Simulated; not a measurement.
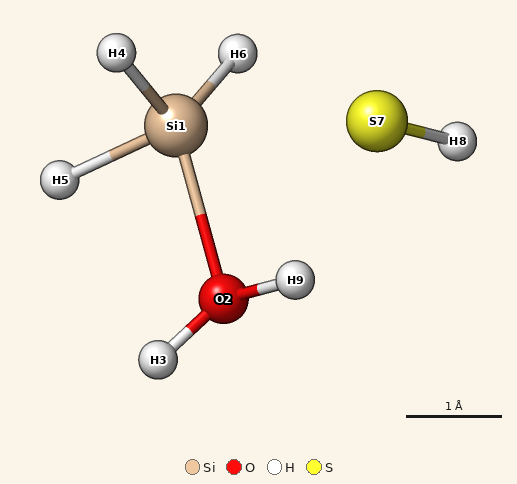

*The input geometry (ball-and-stick view, seen at a tilt; atoms are numbered from 1 in the order of the input).*

## SiH₆SO: molecular dynamics (part 1 of 4)

The run: molecular dynamics of SiH₆SO. Method and program: RKS r2SCAN-D4/def2-SVP.

It belongs to a series of runs on one base structure; here: dynamics from the highest image of the converged band. Figures and captions count atoms from 1; the log counts them from 0 in places.

Log:
```
Engine: dft, aarch64-unknown-linux-gnu
Functional definition: r2SCAN
  parameter k0 = 0.174
  parameter k1 = 0.065
  parameter a1 = 4.9479
  exchange = r2scan_x(k0 = k0, k1 = k1, a1 = a1)
  correlation = r2scan_c
892 factors; their error is unknown
mean field evaluation 1: about -20844.3887 eV, gradient 4.0e1 eV
mean field evaluation 2: about -20839.9835 eV, gradient 6.4e1 eV
mean field evaluation 4: about -20847.2847 eV, gradient 2.8e0 eV
mean field evaluation 8: about -20847.3079 eV, gradient 2.3e-2 eV
mean field evaluation 16: about -20847.2510 eV, gradient 1.2e-5 eV
mean field -20847.25103907 eV, -766.1223449117 hartree, gradient 1.2e-5 eV, S^2 0.000000; 0 other end points of the search recorded, 0 dependent functions left out
the calculation of the forces begins
reference -20847.25104807 eV, -766.1223452425 hartree; 22, 22 occupied and 58, 58 virtual orbitals, 892 factors
md step     0: t =     0.00 fs  T =   300.0 K  F+E_penalty+E_count = -20847.29011286 eV  E_kin = 0.271446 eV  conserved = -20847.01866686 eV  (27 SCF iters)
these checks for a lower state are left out or cut short: starts, cluster_reference, orbital_swaps, neighbouring_geometries, increment
892 factors; their error is unknown
mean field -20847.24702868 eV, -766.1221975325 hartree, gradient 1.2e-5 eV, S^2 0.000000; 0 other end points of the search recorded, 0 dependent functions left out
the calculation of the forces begins
reference -20847.24703768 eV, -766.1221978631 hartree; 22, 22 occupied and 58, 58 virtual orbitals, 892 factors
md step     1: t =     0.50 fs  T =   295.6 K  F+E_penalty+E_count = -20847.28608552 eV  E_kin = 0.267425 eV  conserved = -20847.01866070 eV  (30 SCF iters)
[... from here on the SCF iterations and repeated set-up lines of each step are left out, up to the last step ...]
md step     2: t =     1.00 fs  T =   283.2 K  F+E_penalty+E_count = -20847.27481593 eV  E_kin = 0.256228 eV  conserved = -20847.01858813 eV  (30 SCF iters)
md step     3: t =     1.50 fs  T =   264.2 K  F+E_penalty+E_count = -20847.25754746 eV  E_kin = 0.239087 eV  conserved = -20847.01846087 eV  (30 SCF iters)
md step     4: t =     2.00 fs  T =   241.0 K  F+E_penalty+E_count = -20847.23636591 eV  E_kin = 0.218062 eV  conserved = -20847.01830432 eV  (30 SCF iters)
md step     5: t =     2.50 fs  T =   216.2 K  F+E_penalty+E_count = -20847.21378990 eV  E_kin = 0.195636 eV  conserved = -20847.01815377 eV  (30 SCF iters)
md step     6: t =     3.00 fs  T =   192.5 K  F+E_penalty+E_count = -20847.19222603 eV  E_kin = 0.174184 eV  conserved = -20847.01804221 eV  (30 SCF iters)
md step     7: t =     3.50 fs  T =   171.8 K  F+E_penalty+E_count = -20847.17346416 eV  E_kin = 0.155476 eV  conserved = -20847.01798786 eV  (31 SCF iters)
md step     8: t =     4.00 fs  T =   155.2 K  F+E_penalty+E_count = -20847.15840515 eV  E_kin = 0.140419 eV  conserved = -20847.01798596 eV  (31 SCF iters)
md step     9: t =     4.50 fs  T =   142.7 K  F+E_penalty+E_count = -20847.14712809 eV  E_kin = 0.129114 eV  conserved = -20847.01801430 eV  (31 SCF iters)
md step    10: t =     5.00 fs  T =   133.9 K  F+E_penalty+E_count = -20847.13922356 eV  E_kin = 0.121177 eV  conserved = -20847.01804641 eV  (31 SCF iters)
md step    11: t =     5.50 fs  T =   128.3 K  F+E_penalty+E_count = -20847.13419096 eV  E_kin = 0.116125 eV  conserved = -20847.01806599 eV  (31 SCF iters)
md step    12: t =     6.00 fs  T =   125.6 K  F+E_penalty+E_count = -20847.13169383 eV  E_kin = 0.113622 eV  conserved = -20847.01807187 eV  (31 SCF iters)
md step    13: t =     6.50 fs  T =   125.5 K  F+E_penalty+E_count = -20847.13159059 eV  E_kin = 0.113516 eV  conserved = -20847.01807412 eV  (31 SCF iters)
md step    14: t =     7.00 fs  T =   127.9 K  F+E_penalty+E_count = -20847.13379489 eV  E_kin = 0.115709 eV  conserved = -20847.01808551 eV  (31 SCF iters)
md step    15: t =     7.50 fs  T =   132.6 K  F+E_penalty+E_count = -20847.13809190 eV  E_kin = 0.119978 eV  conserved = -20847.01811364 eV  (31 SCF iters)
md step    16: t =     8.00 fs  T =   139.1 K  F+E_penalty+E_count = -20847.14402736 eV  E_kin = 0.125871 eV  conserved = -20847.01815675 eV  (31 SCF iters)
md step    17: t =     8.50 fs  T =   146.7 K  F+E_penalty+E_count = -20847.15092796 eV  E_kin = 0.132722 eV  conserved = -20847.01820608 eV  (27 SCF iters)
md step    18: t =     9.00 fs  T =   154.5 K  F+E_penalty+E_count = -20847.15803318 eV  E_kin = 0.139784 eV  conserved = -20847.01824907 eV  (30 SCF iters)
md step    19: t =     9.50 fs  T =   161.8 K  F+E_penalty+E_count = -20847.16467632 eV  E_kin = 0.146399 eV  conserved = -20847.01827716 eV  (31 SCF iters)
md step    20: t =    10.00 fs  T =   168.1 K  F+E_penalty+E_count = -20847.17041891 eV  E_kin = 0.152131 eV  conserved = -20847.01828777 eV  (31 SCF iters)
md step    21: t =    10.50 fs  T =   173.3 K  F+E_penalty+E_count = -20847.17508055 eV  E_kin = 0.156794 eV  conserved = -20847.01828641 eV  (29 SCF iters)
md step    22: t =    11.00 fs  T =   177.2 K  F+E_penalty+E_count = -20847.17865194 eV  E_kin = 0.160369 eV  conserved = -20847.01828283 eV  (31 SCF iters)
md step    23: t =    11.50 fs  T =   180.0 K  F+E_penalty+E_count = -20847.18115018 eV  E_kin = 0.162865 eV  conserved = -20847.01828490 eV  (31 SCF iters)
md step    24: t =    12.00 fs  T =   181.5 K  F+E_penalty+E_count = -20847.18250658 eV  E_kin = 0.164213 eV  conserved = -20847.01829341 eV  (31 SCF iters)
md step    25: t =    12.50 fs  T =   181.5 K  F+E_penalty+E_count = -20847.18255470 eV  E_kin = 0.164252 eV  conserved = -20847.01830303 eV  (31 SCF iters)
md step    26: t =    13.00 fs  T =   179.9 K  F+E_penalty+E_count = -20847.18111346 eV  E_kin = 0.162807 eV  conserved = -20847.01830607 eV  (31 SCF iters)
md step    27: t =    13.50 fs  T =   176.6 K  F+E_penalty+E_count = -20847.17810446 eV  E_kin = 0.159807 eV  conserved = -20847.01829760 eV  (31 SCF iters)
md step    28: t =    14.00 fs  T =   171.7 K  F+E_penalty+E_count = -20847.17362669 eV  E_kin = 0.155348 eV  conserved = -20847.01827826 eV  (30 SCF iters)
md step    29: t =    14.50 fs  T =   165.4 K  F+E_penalty+E_count = -20847.16794578 eV  E_kin = 0.149692 eV  conserved = -20847.01825351 eV  (30 SCF iters)
md step    30: t =    15.00 fs  T =   158.2 K  F+E_penalty+E_count = -20847.16140746 eV  E_kin = 0.143176 eV  conserved = -20847.01823113 eV  (30 SCF iters)
md step    31: t =    15.50 fs  T =   150.4 K  F+E_penalty+E_count = -20847.15432161 eV  E_kin = 0.136105 eV  conserved = -20847.01821614 eV  (30 SCF iters)
md step    32: t =    16.00 fs  T =   142.2 K  F+E_penalty+E_count = -20847.14688247 eV  E_kin = 0.128673 eV  conserved = -20847.01820950 eV  (30 SCF iters)
md step    33: t =    16.50 fs  T =   133.7 K  F+E_penalty+E_count = -20847.13916387 eV  E_kin = 0.120959 eV  conserved = -20847.01820478 eV  (30 SCF iters)
md step    34: t =    17.00 fs  T =   124.9 K  F+E_penalty+E_count = -20847.13121141 eV  E_kin = 0.113018 eV  conserved = -20847.01819302 eV  (31 SCF iters)
md step    35: t =    17.50 fs  T =   116.1 K  F+E_penalty+E_count = -20847.12318863 eV  E_kin = 0.105024 eV  conserved = -20847.01816512 eV  (28 SCF iters)
md step    36: t =    18.00 fs  T =   107.6 K  F+E_penalty+E_count = -20847.11551604 eV  E_kin = 0.097398 eV  conserved = -20847.01811828 eV  (30 SCF iters)
md step    37: t =    18.50 fs  T =   100.4 K  F+E_penalty+E_count = -20847.10891731 eV  E_kin = 0.090859 eV  conserved = -20847.01805815 eV  (31 SCF iters)
md step    38: t =    19.00 fs  T =    95.4 K  F+E_penalty+E_count = -20847.10432444 eV  E_kin = 0.086325 eV  conserved = -20847.01799946 eV  (31 SCF iters)
md step    39: t =    19.50 fs  T =    93.6 K  F+E_penalty+E_count = -20847.10264868 eV  E_kin = 0.084689 eV  conserved = -20847.01795975 eV  (31 SCF iters)
md step    40: t =    20.00 fs  T =    95.7 K  F+E_penalty+E_count = -20847.10450842 eV  E_kin = 0.086557 eV  conserved = -20847.01795123 eV  (32 SCF iters)
md step    41: t =    20.50 fs  T =   101.8 K  F+E_penalty+E_count = -20847.11004073 eV  E_kin = 0.092066 eV  conserved = -20847.01797474 eV  (30 SCF iters)
md step    42: t =    21.00 fs  T =   111.5 K  F+E_penalty+E_count = -20847.11888728 eV  E_kin = 0.100867 eV  conserved = -20847.01802022 eV  (30 SCF iters)
md step    43: t =    21.50 fs  T =   124.1 K  F+E_penalty+E_count = -20847.13034743 eV  E_kin = 0.112274 eV  conserved = -20847.01807311 eV  (31 SCF iters)
md step    44: t =    22.00 fs  T =   138.7 K  F+E_penalty+E_count = -20847.14360142 eV  E_kin = 0.125479 eV  conserved = -20847.01812266 eV  (31 SCF iters)
md step    45: t =    22.50 fs  T =   154.4 K  F+E_penalty+E_count = -20847.15788159 eV  E_kin = 0.139716 eV  conserved = -20847.01816593 eV  (30 SCF iters)
md step    46: t =    23.00 fs  T =   170.5 K  F+E_penalty+E_count = -20847.17252161 eV  E_kin = 0.154314 eV  conserved = -20847.01820788 eV  (30 SCF iters)
md step    47: t =    23.50 fs  T =   186.4 K  F+E_penalty+E_count = -20847.18688574 eV  E_kin = 0.168629 eV  conserved = -20847.01825718 eV  (30 SCF iters)
md step    48: t =    24.00 fs  T =   201.1 K  F+E_penalty+E_count = -20847.20023939 eV  E_kin = 0.181918 eV  conserved = -20847.01832139 eV  (30 SCF iters)
md step    49: t =    24.50 fs  T =   213.6 K  F+E_penalty+E_count = -20847.21163703 eV  E_kin = 0.193235 eV  conserved = -20847.01840220 eV  (30 SCF iters)
md step    50: t =    25.00 fs  T =   222.6 K  F+E_penalty+E_count = -20847.21989679 eV  E_kin = 0.201403 eV  conserved = -20847.01849379 eV  (30 SCF iters)
md step    51: t =    25.50 fs  T =   226.7 K  F+E_penalty+E_count = -20847.22370027 eV  E_kin = 0.205120 eV  conserved = -20847.01858044 eV  (30 SCF iters)
md step    52: t =    26.00 fs  T =   224.6 K  F+E_penalty+E_count = -20847.22184181 eV  E_kin = 0.203203 eV  conserved = -20847.01863909 eV  (30 SCF iters)
md step    53: t =    26.50 fs  T =   215.5 K  F+E_penalty+E_count = -20847.21360302 eV  E_kin = 0.194962 eV  conserved = -20847.01864058 eV  (30 SCF iters)
md step    54: t =    27.00 fs  T =   199.6 K  F+E_penalty+E_count = -20847.19918685 eV  E_kin = 0.180625 eV  conserved = -20847.01856175 eV  (28 SCF iters)
md step    55: t =    27.50 fs  T =   178.7 K  F+E_penalty+E_count = -20847.18004822 eV  E_kin = 0.161649 eV  conserved = -20847.01839913 eV  (29 SCF iters)
md step    56: t =    28.00 fs  T =   155.5 K  F+E_penalty+E_count = -20847.15890132 eV  E_kin = 0.140717 eV  conserved = -20847.01818423 eV  (30 SCF iters)
md step    57: t =    28.50 fs  T =   134.0 K  F+E_penalty+E_count = -20847.13920255 eV  E_kin = 0.121220 eV  conserved = -20847.01798213 eV  (30 SCF iters)
md step    58: t =    29.00 fs  T =   117.5 K  F+E_penalty+E_count = -20847.12413957 eV  E_kin = 0.106272 eV  conserved = -20847.01786792 eV  (30 SCF iters)
md step    59: t =    29.50 fs  T =   107.9 K  F+E_penalty+E_count = -20847.11550401 eV  E_kin = 0.097620 eV  conserved = -20847.01788443 eV  (31 SCF iters)
md step    60: t =    30.00 fs  T =   105.0 K  F+E_penalty+E_count = -20847.11306083 eV  E_kin = 0.095047 eV  conserved = -20847.01801347 eV  (31 SCF iters)
md step    61: t =    30.50 fs  T =   106.8 K  F+E_penalty+E_count = -20847.11483145 eV  E_kin = 0.096647 eV  conserved = -20847.01818465 eV  (31 SCF iters)
md step    62: t =    31.00 fs  T =   110.3 K  F+E_penalty+E_count = -20847.11815402 eV  E_kin = 0.099836 eV  conserved = -20847.01831772 eV  (31 SCF iters)
md step    63: t =    31.50 fs  T =   113.3 K  F+E_penalty+E_count = -20847.12090772 eV  E_kin = 0.102544 eV  conserved = -20847.01836403 eV  (31 SCF iters)
md step    64: t =    32.00 fs  T =   114.9 K  F+E_penalty+E_count = -20847.12227919 eV  E_kin = 0.103957 eV  conserved = -20847.01832238 eV  (31 SCF iters)
md step    65: t =    32.50 fs  T =   115.6 K  F+E_penalty+E_count = -20847.12281967 eV  E_kin = 0.104594 eV  conserved = -20847.01822580 eV  (31 SCF iters)
md step    66: t =    33.00 fs  T =   117.0 K  F+E_penalty+E_count = -20847.12395280 eV  E_kin = 0.105832 eV  conserved = -20847.01812091 eV  (31 SCF iters)
md step    67: t =    33.50 fs  T =   120.7 K  F+E_penalty+E_count = -20847.12726127 eV  E_kin = 0.109214 eV  conserved = -20847.01804740 eV  (31 SCF iters)
md step    68: t =    34.00 fs  T =   128.0 K  F+E_penalty+E_count = -20847.13385707 eV  E_kin = 0.115828 eV  conserved = -20847.01802904 eV  (31 SCF iters)
md step    69: t =    34.50 fs  T =   139.2 K  F+E_penalty+E_count = -20847.14399952 eV  E_kin = 0.125929 eV  conserved = -20847.01807008 eV  (30 SCF iters)
md step    70: t =    35.00 fs  T =   153.5 K  F+E_penalty+E_count = -20847.15701107 eV  E_kin = 0.138852 eV  conserved = -20847.01815896 eV  (31 SCF iters)
md step    71: t =    35.50 fs  T =   169.3 K  F+E_penalty+E_count = -20847.17144929 eV  E_kin = 0.153176 eV  conserved = -20847.01827369 eV  (31 SCF iters)
md step    72: t =    36.00 fs  T =   184.6 K  F+E_penalty+E_count = -20847.18545162 eV  E_kin = 0.167064 eV  conserved = -20847.01838806 eV  (31 SCF iters)
md step    73: t =    36.50 fs  T =   197.5 K  F+E_penalty+E_count = -20847.19715308 eV  E_kin = 0.178676 eV  conserved = -20847.01847730 eV  (28 SCF iters)
md step    74: t =    37.00 fs  T =   206.2 K  F+E_penalty+E_count = -20847.20508512 eV  E_kin = 0.186563 eV  conserved = -20847.01852219 eV  (30 SCF iters)
md step    75: t =    37.50 fs  T =   210.0 K  F+E_penalty+E_count = -20847.20848624 eV  E_kin = 0.189974 eV  conserved = -20847.01851209 eV  (29 SCF iters)
md step    76: t =    38.00 fs  T =   208.9 K  F+E_penalty+E_count = -20847.20747133 eV  E_kin = 0.189023 eV  conserved = -20847.01844870 eV  (30 SCF iters)
md step    77: t =    38.50 fs  T =   204.1 K  F+E_penalty+E_count = -20847.20300083 eV  E_kin = 0.184651 eV  conserved = -20847.01834934 eV  (30 SCF iters)
md step    78: t =    39.00 fs  T =   197.1 K  F+E_penalty+E_count = -20847.19660138 eV  E_kin = 0.178355 eV  conserved = -20847.01824658 eV  (31 SCF iters)
md step    79: t =    39.50 fs  T =   189.7 K  F+E_penalty+E_count = -20847.18986340 eV  E_kin = 0.171687 eV  conserved = -20847.01817638 eV  (31 SCF iters)
md step    80: t =    40.00 fs  T =   183.2 K  F+E_penalty+E_count = -20847.18389036 eV  E_kin = 0.165730 eV  conserved = -20847.01816012 eV  (31 SCF iters)
md step    81: t =    40.50 fs  T =   177.7 K  F+E_penalty+E_count = -20847.17896680 eV  E_kin = 0.160774 eV  conserved = -20847.01819249 eV  (31 SCF iters)
md step    82: t =    41.00 fs  T =   172.8 K  F+E_penalty+E_count = -20847.17462624 eV  E_kin = 0.156382 eV  conserved = -20847.01824453 eV  (31 SCF iters)
md step    83: t =    41.50 fs  T =   167.8 K  F+E_penalty+E_count = -20847.17007391 eV  E_kin = 0.151792 eV  conserved = -20847.01828182 eV  (31 SCF iters)
md step    84: t =    42.00 fs  T =   161.8 K  F+E_penalty+E_count = -20847.16471616 eV  E_kin = 0.146436 eV  conserved = -20847.01827999 eV  (30 SCF iters)
md step    85: t =    42.50 fs  T =   155.1 K  F+E_penalty+E_count = -20847.15854384 eV  E_kin = 0.140311 eV  conserved = -20847.01823292 eV  (31 SCF iters)
md step    86: t =    43.00 fs  T =   148.2 K  F+E_penalty+E_count = -20847.15224372 eV  E_kin = 0.134093 eV  conserved = -20847.01815058 eV  (31 SCF iters)
md step    87: t =    43.50 fs  T =   142.6 K  F+E_penalty+E_count = -20847.14706327 eV  E_kin = 0.129012 eV  conserved = -20847.01805170 eV  (31 SCF iters)
md step    88: t =    44.00 fs  T =   139.9 K  F+E_penalty+E_count = -20847.14452818 eV  E_kin = 0.126570 eV  conserved = -20847.01795774 eV  (31 SCF iters)
md step    89: t =    44.50 fs  T =   141.7 K  F+E_penalty+E_count = -20847.14610748 eV  E_kin = 0.128219 eV  conserved = -20847.01788858 eV  (31 SCF iters)
md step    90: t =    45.00 fs  T =   149.2 K  F+E_penalty+E_count = -20847.15289121 eV  E_kin = 0.135030 eV  conserved = -20847.01786101 eV  (30 SCF iters)
md step    91: t =    45.50 fs  T =   162.9 K  F+E_penalty+E_count = -20847.16531520 eV  E_kin = 0.147428 eV  conserved = -20847.01788709 eV  (30 SCF iters)
md step    92: t =    46.00 fs  T =   182.3 K  F+E_penalty+E_count = -20847.18296486 eV  E_kin = 0.164993 eV  conserved = -20847.01797200 eV  (28 SCF iters)
md step    93: t =    46.50 fs  T =   206.0 K  F+E_penalty+E_count = -20847.20449767 eV  E_kin = 0.186387 eV  conserved = -20847.01811106 eV  (29 SCF iters)
md step    94: t =    47.00 fs  T =   231.5 K  F+E_penalty+E_count = -20847.22772901 eV  E_kin = 0.209441 eV  conserved = -20847.01828816 eV  (29 SCF iters)
md step    95: t =    47.50 fs  T =   255.8 K  F+E_penalty+E_count = -20847.24990961 eV  E_kin = 0.231435 eV  conserved = -20847.01847472 eV  (29 SCF iters)
md step    96: t =    48.00 fs  T =   275.8 K  F+E_penalty+E_count = -20847.26820133 eV  E_kin = 0.249569 eV  conserved = -20847.01863193 eV  (29 SCF iters)
md step    97: t =    48.50 fs  T =   289.1 K  F+E_penalty+E_count = -20847.28031257 eV  E_kin = 0.261600 eV  conserved = -20847.01871226 eV  (29 SCF iters)
md step    98: t =    49.00 fs  T =   294.6 K  F+E_penalty+E_count = -20847.28520360 eV  E_kin = 0.266523 eV  conserved = -20847.01868068 eV  (29 SCF iters)
md step    99: t =    49.50 fs  T =   292.9 K  F+E_penalty+E_count = -20847.28359093 eV  E_kin = 0.265054 eV  conserved = -20847.01853653 eV  (29 SCF iters)
md step   100: t =    50.00 fs  T =   286.8 K  F+E_penalty+E_count = -20847.27788413 eV  E_kin = 0.259547 eV  conserved = -20847.01833672 eV  (29 SCF iters)
md step   101: t =    50.50 fs  T =   279.7 K  F+E_penalty+E_count = -20847.27127478 eV  E_kin = 0.253094 eV  conserved = -20847.01818086 eV  (30 SCF iters)
md step   102: t =    51.00 fs  T =   274.2 K  F+E_penalty+E_count = -20847.26622427 eV  E_kin = 0.248071 eV  conserved = -20847.01815335 eV  (30 SCF iters)
md step   103: t =    51.50 fs  T =   270.7 K  F+E_penalty+E_count = -20847.26321619 eV  E_kin = 0.244957 eV  conserved = -20847.01825924 eV  (30 SCF iters)
md step   104: t =    52.00 fs  T =   267.8 K  F+E_penalty+E_count = -20847.26069483 eV  E_kin = 0.242278 eV  conserved = -20847.01841642 eV  (30 SCF iters)
md step   105: t =    52.50 fs  T =   262.8 K  F+E_penalty+E_count = -20847.25628982 eV  E_kin = 0.237774 eV  conserved = -20847.01851551 eV  (30 SCF iters)
md step   106: t =    53.00 fs  T =   254.2 K  F+E_penalty+E_count = -20847.24845819 eV  E_kin = 0.229966 eV  conserved = -20847.01849187 eV  (29 SCF iters)
md step   107: t =    53.50 fs  T =   242.2 K  F+E_penalty+E_count = -20847.23749197 eV  E_kin = 0.219138 eV  conserved = -20847.01835376 eV  (30 SCF iters)
md step   108: t =    54.00 fs  T =   229.1 K  F+E_penalty+E_count = -20847.22545713 eV  E_kin = 0.207299 eV  conserved = -20847.01815822 eV  (30 SCF iters)
md step   109: t =    54.50 fs  T =   218.1 K  F+E_penalty+E_count = -20847.21535230 eV  E_kin = 0.197377 eV  conserved = -20847.01797483 eV  (30 SCF iters)
md step   110: t =    55.00 fs  T =   212.4 K  F+E_penalty+E_count = -20847.21003684 eV  E_kin = 0.192179 eV  conserved = -20847.01785795 eV  (31 SCF iters)
md step   111: t =    55.50 fs  T =   213.9 K  F+E_penalty+E_count = -20847.21136381 eV  E_kin = 0.193528 eV  conserved = -20847.01783615 eV  (28 SCF iters)
md step   112: t =    56.00 fs  T =   223.0 K  F+E_penalty+E_count = -20847.21970843 eV  E_kin = 0.201797 eV  conserved = -20847.01791157 eV  (31 SCF iters)
md step   113: t =    56.50 fs  T =   238.6 K  F+E_penalty+E_count = -20847.23391757 eV  E_kin = 0.215854 eV  conserved = -20847.01806401 eV  (31 SCF iters)
md step   114: t =    57.00 fs  T =   257.9 K  F+E_penalty+E_count = -20847.25163995 eV  E_kin = 0.233389 eV  conserved = -20847.01825101 eV  (30 SCF iters)
```

Time and hardware: the r2SCAN-D4/def2-SVP dynamics run behind this (9 atoms in its input) needed 7.8 min on 2 threads of Arm Neoverse V1, with a peak memory of 0.16 GiB. Command: `dft run input.yaml --threads 2 --pin off --max-ram 3072MiB --backend cpu --events-out ev --progress --plain --runs-dir out`. The host was shared, and the program was a development build.
